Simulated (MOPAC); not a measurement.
# CH3F2GaO (SMILES C[O][Ga]([F])[F]) at 4 levels

We compute a comparison of 4 runs (MNDO, PM3, PM6, PM7) of CH3F2GaO. 

The calculation is run with MOPAC 23.2.5.

## 1. The molecule

The species is CH3F2GaO (8 atoms), meant as a singlet with charge 0. As SMILES, `C[O][Ga]([F])[F]`. The shape comes from GFN2-xTB, which is rough for such elements, and wasn't checked as a minimum. This is one conformer, not always the lowest.

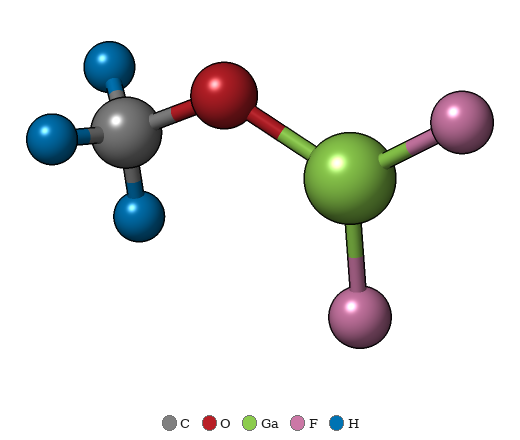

Viewed from a chosen angle; carbon grey, oxygen red, gallium green, fluorine pink, hydrogen blue.

## 2. Energy and forces at MNDO (run 1)

File ch3f2gao.mop:

```
MNDO 1SCF BONDS DISP GRADIENTS AUX(PRECISION=6) THREADS=1
CH3F2GaO

C -0.378670 1 -0.735880 1 0.986690 1
O 0.505520 1 0.285730 1 0.540420 1
Ga 0.553700 1 0.939540 1 -1.093140 1
F -0.579450 1 0.332940 1 -2.286860 1
F 1.705460 1 2.170340 1 -1.499440 1
H -0.902380 1 -0.355720 1 1.866960 1
H 0.215160 1 -1.613420 1 1.252150 1
H -1.119340 1 -1.023530 1 0.233230 1
```

Launch:

```sh
mopac ch3f2gao.mop
```

ch3f2gao.out:

```text
MOPAC v23.2.5
MNDO CALCULATION RESULTS
[...]
           Empirical Formula: C H3 O Ga F2  =     8 atoms
      MOLECULAR POINT GROUP   :   Cs
[...]
     SCF FIELD WAS ACHIEVED
[...]
                              SUM =        -93.81896 KCAL/MOL = FINAL HEAT OF FORMATION
          TOTAL ENERGY            =      -1509.16131 EV
          ELECTRONIC ENERGY       =      -3409.78301 EV
          CORE-CORE REPULSION     =       1900.62170 EV
          COSMO AREA              =        117.05 SQUARE ANGSTROMS
          COSMO VOLUME            =        100.06 CUBIC ANGSTROMS
          GRADIENT NORM           =        175.25335          =       61.96142 PER ATOM
          IONIZATION POTENTIAL    =         11.457310 EV
          HOMO LUMO ENERGIES (EV) =        -11.457 -2.782
          NO. OF FILLED LEVELS    =         15
          MOLECULAR WEIGHT        =        138.7659         POINT GROUP:  Cs
[...]
                             CARTESIAN COORDINATES
   1    C       -0.378670000    -0.735880000     0.986690000
   2    O        0.505520000     0.285730000     0.540420000
   3   Ga        0.553700000     0.939540000    -1.093140000
   4    F       -0.579450000     0.332940000    -2.286860000
   5    F        1.705460000     2.170340000    -1.499440000
   6    H       -0.902380000    -0.355720000     1.866960000
   7    H        0.215160000    -1.613420000     1.252150000
   8    H       -1.119340000    -1.023530000     0.233230000
           Empirical Formula: C H3 O Ga F2  =     8 atoms
      MOLECULAR POINT GROUP   :   Cs
[...]
              NET ATOMIC CHARGES AND DIPOLE CONTRIBUTIONS
  ATOM NO.   TYPE          CHARGE      No. of ELECS.   s-Pop       p-Pop
    1          C           0.246000        3.7540     1.20362     2.55038
    2          O          -0.559054        6.5591     1.82019     4.73886
    3         Ga           1.345288        1.6547     0.11832     1.53639
    4          F          -0.509006        7.5090     1.88355     5.62545
    5          F          -0.491860        7.4919     1.88101     5.61085
    6          H          -0.004531        1.0045     1.00453
    7          H          -0.006278        1.0063     1.00628
    8          H          -0.020558        1.0206     1.02056
 DIPOLE           X         Y         Z       TOTAL
 POINT-CHG.    -0.716    -1.350     1.683     2.273
 HYBRID        -0.256    -0.222    -0.067     0.345
 SUM           -0.972    -1.571     1.617     2.455
[...]
 * JOB ENDED NORMALLY *
[...]
```

Wall time 0.04 s (1 thread of Arm Neoverse N1, shared host).

## 3. Energy and forces at PM3 (run 2)

File job.mop:

```
DISP BONDS GRADIENTS 1SCF PM3 AUX(PRECISION=6) T=10M THREADS=1
CH3F2GaO gradient

C     -0.378670 +1    -0.735880 +1     0.986690 +1
O      0.505520 +1     0.285730 +1     0.540420 +1
Ga     0.553700 +1     0.939540 +1    -1.093140 +1
F     -0.579450 +1     0.332940 +1    -2.286860 +1
F      1.705460 +1     2.170340 +1    -1.499440 +1
H     -0.902380 +1    -0.355720 +1     1.866960 +1
H      0.215160 +1    -1.613420 +1     1.252150 +1
H     -1.119340 +1    -1.023530 +1     0.233230 +1
```

Launch:

```sh
mopac job.mop
```

job.out:

```text
MOPAC v23.2.5
PM3 CALCULATION RESULTS
[...]
           Empirical Formula: C H3 O Ga F2  =     8 atoms
      MOLECULAR POINT GROUP   :   Cs
[...]
     SCF FIELD WAS ACHIEVED
[...]
                              SUM =       -181.71883 KCAL/MOL = FINAL HEAT OF FORMATION
          TOTAL ENERGY            =      -1401.28012 EV
          ELECTRONIC ENERGY       =      -3251.84012 EV
          CORE-CORE REPULSION     =       1850.56000 EV
          COSMO AREA              =        117.05 SQUARE ANGSTROMS
          COSMO VOLUME            =        100.06 CUBIC ANGSTROMS
          GRADIENT NORM           =         88.68639          =       31.35537 PER ATOM
          IONIZATION POTENTIAL    =         11.506394 EV
          HOMO LUMO ENERGIES (EV) =        -11.506 -2.716
          NO. OF FILLED LEVELS    =         15
          MOLECULAR WEIGHT        =        138.7659         POINT GROUP:  Cs
[...]
                             CARTESIAN COORDINATES
   1    C       -0.378670000    -0.735880000     0.986690000
   2    O        0.505520000     0.285730000     0.540420000
   3   Ga        0.553700000     0.939540000    -1.093140000
   4    F       -0.579450000     0.332940000    -2.286860000
   5    F        1.705460000     2.170340000    -1.499440000
   6    H       -0.902380000    -0.355720000     1.866960000
   7    H        0.215160000    -1.613420000     1.252150000
   8    H       -1.119340000    -1.023530000     0.233230000
           Empirical Formula: C H3 O Ga F2  =     8 atoms
      MOLECULAR POINT GROUP   :   Cs
[...]
              NET ATOMIC CHARGES AND DIPOLE CONTRIBUTIONS
  ATOM NO.   TYPE          CHARGE      No. of ELECS.   s-Pop       p-Pop
    1          C           0.131444        3.8686     1.11216     2.75640
    2          O          -0.557475        6.5575     1.84596     4.71151
    3         Ga           1.136995        1.8630     1.00113     0.86188
    4          F          -0.409162        7.4092     1.66243     5.74673
    5          F          -0.376486        7.3765     1.62929     5.74720
    6          H           0.033010        0.9670     0.96699
    7          H           0.028705        0.9713     0.97130
    8          H           0.012968        0.9870     0.98703
 DIPOLE           X         Y         Z       TOTAL
 POINT-CHG.    -0.697    -1.020     0.895     1.526
 HYBRID        -0.152    -0.222     0.232     0.355
 SUM           -0.849    -1.242     1.127     1.880
[...]
 * JOB ENDED NORMALLY *
[...]
```

Run time: 0.04 s. Hardware: 1 thread of Arm Neoverse N1, shared host.

Run 3 isn't shown in full; the table further down has it.

## 4. Energy and gradient at PM7 (run 4)

File job.mop:

```
PM7 1SCF DISP GRADIENTS BONDS AUX(PRECISION=9) THREADS=1
CH3F2GaO, PM7

C -0.378670 1 -0.735880 1 0.986690 1
O 0.505520 1 0.285730 1 0.540420 1
Ga 0.553700 1 0.939540 1 -1.093140 1
F -0.579450 1 0.332940 1 -2.286860 1
F 1.705460 1 2.170340 1 -1.499440 1
H -0.902380 1 -0.355720 1 1.866960 1
H 0.215160 1 -1.613420 1 1.252150 1
H -1.119340 1 -1.023530 1 0.233230 1
```

Launch:

```sh
mopac job.mop
```

job.out:

```text
MOPAC v23.2.5
PM7 CALCULATION RESULTS
[...]
           Empirical Formula: C H3 O Ga F2  =     8 atoms
      MOLECULAR POINT GROUP   :   Cs
[...]
     SCF FIELD WAS ACHIEVED
[...]
                              SUM =       -170.11934 KCAL/MOL = FINAL HEAT OF FORMATION
          TOTAL ENERGY            =      -1451.11532 EV
          ELECTRONIC ENERGY       =      -3360.05944 EV
          CORE-CORE REPULSION     =       1908.94411 EV
          COSMO AREA              =        117.05 SQUARE ANGSTROMS
          COSMO VOLUME            =        100.06 CUBIC ANGSTROMS
          GRADIENT NORM           =         56.63950          =       20.02509 PER ATOM
          IONIZATION POTENTIAL    =         11.500533 EV
          HOMO LUMO ENERGIES (EV) =        -11.501 -1.248
          NO. OF FILLED LEVELS    =         15
          MOLECULAR WEIGHT        =        138.7659         POINT GROUP:  Cs
[...]
                             CARTESIAN COORDINATES
   1    C       -0.378670000    -0.735880000     0.986690000
   2    O        0.505520000     0.285730000     0.540420000
   3   Ga        0.553700000     0.939540000    -1.093140000
   4    F       -0.579450000     0.332940000    -2.286860000
   5    F        1.705460000     2.170340000    -1.499440000
   6    H       -0.902380000    -0.355720000     1.866960000
   7    H        0.215160000    -1.613420000     1.252150000
   8    H       -1.119340000    -1.023530000     0.233230000
           Empirical Formula: C H3 O Ga F2  =     8 atoms
      MOLECULAR POINT GROUP   :   Cs
[...]
              NET ATOMIC CHARGES AND DIPOLE CONTRIBUTIONS
  ATOM NO.   TYPE          CHARGE      No. of ELECS.   s-Pop       p-Pop
    1          C          -0.114246        4.1142     1.07547     3.03878
    2          O          -0.548559        6.5486     1.82641     4.72215
    3         Ga           0.977562        2.0224     1.02343     0.99901
    4          F          -0.380050        7.3800     1.96586     5.41419
    5          F          -0.327611        7.3276     1.96435     5.36326
    6          H           0.136831        0.8632     0.86317
    7          H           0.133777        0.8662     0.86622
    8          H           0.122295        0.8777     0.87770
 DIPOLE           X         Y         Z       TOTAL
 POINT-CHG.    -1.263    -1.832     1.605     2.743
 HYBRID         0.149     0.217    -0.185     0.321
 SUM           -1.114    -1.615     1.420     2.422
[...]
 * JOB ENDED NORMALLY *
[...]
```

Wall time 0.04 s (1 thread of Arm Neoverse N1, shared host).

## 5. The series

```csv
run,level,heat of formation (kcal/mol),dipole moment (D),HOMO energy (eV),LUMO energy (eV),wall time
1,MNDO,-93.82,2.46,-11.46,-2.78,0.04 s
2,PM3,-181.72,1.88,-11.51,-2.72,0.04 s
3,PM6,-172.24,2.66,-11.64,-1.86,0.04 s
4,PM7,-170.12,2.42,-11.50,-1.25,0.04 s
```

## 6. Summary of results

| quantity | value |
| --- | --- |
| run 4: total energy | -53.32750 Eh |
| run 4: dipole moment | 2.42 D |
| run 4: HOMO energy | -11.50 eV |
| run 4: LUMO energy | -1.25 eV |
| run 4: HOMO–LUMO gap | 10.25 eV |
| run 4: dispersion energy | -1.18 kJ/mol |
| run 4: heat of formation at this unrelaxed shape | -170.1 kcal/mol |
| run 4: largest force on an atom | 1.916 eV/Å |

**Reading.** The dipole moment runs from 1.88 D (PM3) to 2.66 D (PM6). The HOMO–LUMO gap runs from 8.68 eV (MNDO) to 10.25 eV (PM7). All runs together took 0.16 s, the longest 0.04 s.
